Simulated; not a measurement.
# Calculations on BNH$_{3}$OClF

Part 1: Relaxation

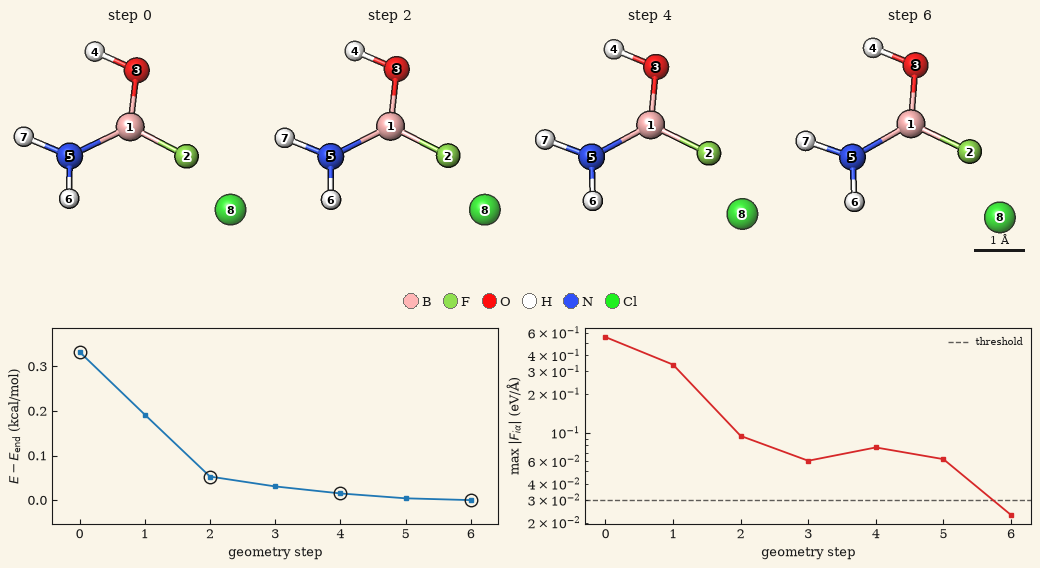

Frames of a relaxation of BNH3OClF (multiplicity 2), marked on the history of the run. A ball-and-stick model, seen at a tilt.

The run was meant to prepare an end point of a later path (reaction) calculation, from a guessed geometry; whether the relaxed structure still is that end point isn't judged here.

Method: UKS PBE-D4/def2-SVP.

Input
```yaml
crystal:
  periodic: [false, false, false]
  atoms:
    - { symbol: B, position_ang: [-0.100946, 0.242309, 0.081468] }
    - { symbol: F, position_ang: [-0.353053, 0.954896, 1.189853] }
    - { symbol: O, position_ang: [1.215893, 0.010947, -0.205286] }
    - { symbol: H, position_ang: [1.356081, -0.541565, -0.993505] }
    - { symbol: "N", position_ang: [-1.212978, -0.172785, -0.699632] }
    - { symbol: H, position_ang: [-2.167982, 0.032476, -0.408119] }
    - { symbol: H, position_ang: [-1.152844, -0.662459, -1.592192] }
    - { symbol: Cl, position_ang: [0.212929, -0.815718, 3.147514] }
magnetization:
  spin_polarized: true
  initial_magnetization: 1
basis:
  gaussian: { orbitals: def2-SVP }
hamiltonian:
  xc: pbe
  dispersion: d4
relax:
  f_tol: 0.03
  max_steps: 50
output:
  orbitals: {}
```

Launched with:
```bash
dft run input.yaml --threads 4 --pin off --max-ram 5120MiB --backend cpu --events-out ev --progress --plain --runs-dir out
```

### Describe the path.

The energy falls by 0.33 kcal/mol in 6 geometry steps. Largest force component: 0.55 eV/Å at the start, 0.023 eV/Å at the end. Cl8 moves most after the best rigid fit: 0.32 Å. By element the largest moves are Cl 0.32 Å, H 0.18 Å, O 0.12 Å, F 0.12 Å, N 0.08 Å, B 0.06 Å. Among the contacts that change: B1–F2 1.342 → 1.366 Å, B1–N5 1.421 → 1.415 Å. Cost: 16 s on 4 threads of Arm Neoverse V1, with other jobs on the host, peak memory 0.2 GiB. From step 0 to 2: Cl8 moves most (0.14 Å), energy −0.28 kcal/mol. From step 2 to 4: Cl8 moves most (0.11 Å), energy −0.04 kcal/mol. From step 4 to 6: Cl8 moves most (0.10 Å), energy −0.01 kcal/mol.

Limits of the set-up: the start holds two separate molecules, 2.7 Å apart at their closest, whose relative position is a soft coordinate.

Part 2: Relaxation

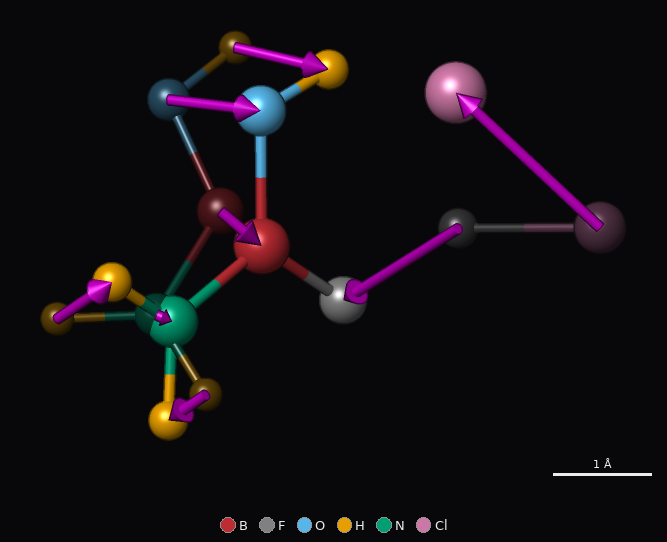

This is a relaxation of BNH3OClF (multiplicity 2). The starting structure is drawn faded, the final one solid; purple arrows show the displacements, at their true length. The two geometries are superimposed by the best rigid fit.

Style: ball-and-stick. Shown at a tilt.

The run was meant to prepare an end point of a later path (reaction) calculation, from a guessed geometry; whether the relaxed structure still is that end point isn't judged here.

All numbers below come from UKS PBE-D4/def2-SVP. Set-up: collinear spin; force threshold 0.03 eV/Å; at most 50 steps.

Question: What happened in the run?

Answer: The largest moves after the best rigid fit, 2.07 Å, are those of F and Cl atoms. By element the largest moves are F 2.07 Å, Cl 2.05 Å, O 1.10 Å, H 1.09 Å, B 0.56 Å, N 0.18 Å. Some distances before and after: Cl–O 4.948 → 2.526 Å, Cl–F 1.635 → 3.546 Å, B–F 2.505 → 1.346 Å, B–O 1.354 → 1.398 Å. New bonds form, among them: B–F (2.51 → 1.35 Å). Bonds break, among them: Cl–F (1.64 → 3.55 Å). Bond angles that change, for instance: O–B–N 128.3° → 119.0°. The energy falls by 108.6 kcal/mol in 33 accepted moves (34 points after the start). The largest force component goes from 4.5 to 0.012 eV/Å. The line search rejected the trial step at point 23 of the run, counted from 0.

Limits of the set-up: the start holds two separate molecules, 2.5 Å apart at their closest, whose relative position is a soft coordinate.

Part 3: Path

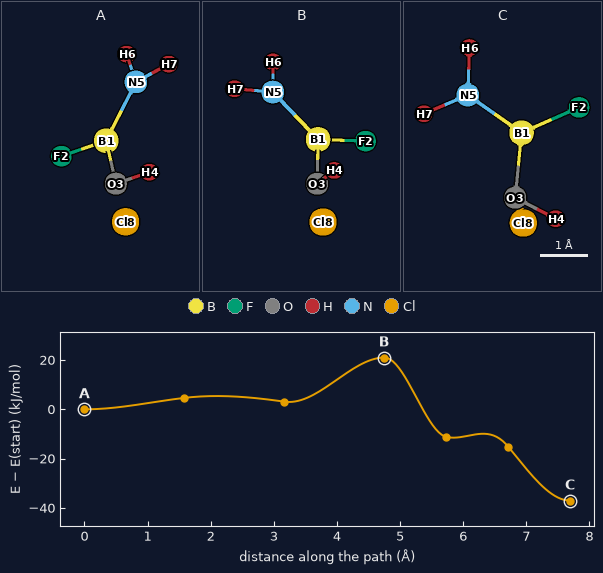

A search for the minimum-energy path of BNH$_{3}$OClF (multiplicity 2), made up at the start of BNH$_{3}$OF and Cl by the nudged elastic band. Images are numbered from 0 (start) to 6 (end). Frames A to C are images 0, 3, 6. A ball-and-stick model, seen from a free direction.

These are results of UKS PBE-D4/def2-SVP, not measurements. Settings: 5 movable images; climbing image; force threshold 0.03 eV/Å; iteration limit 60; starting path through a guess of the saddle point.

Describe the mechanism and the energy profile.

The path has more than one stage, and so few images may leave a stage unresolved. No bond forms or breaks between the ends. Among the angles between lasting bonds that change up to the highest image: F2–B1–O3 115.6° → 118.6°, B1–N5–H7 125.1° → 122.3°. Forward barrier 21.0 kJ/mol, backward barrier 58.0 kJ/mol, with image 3 at the top; the reaction energy is −37.0 kJ/mol. The band converged in 22 iterations. The largest component of the band force went from 20 to 0.026 eV/Å. The climbing image converged on the top of the path. Its vibrational analysis gives one imaginary mode (471i cm⁻¹), as a transition state must have.

Limits of the set-up: the start holds two separate molecules, 2.6 Å apart at their closest, whose relative position is a soft coordinate.
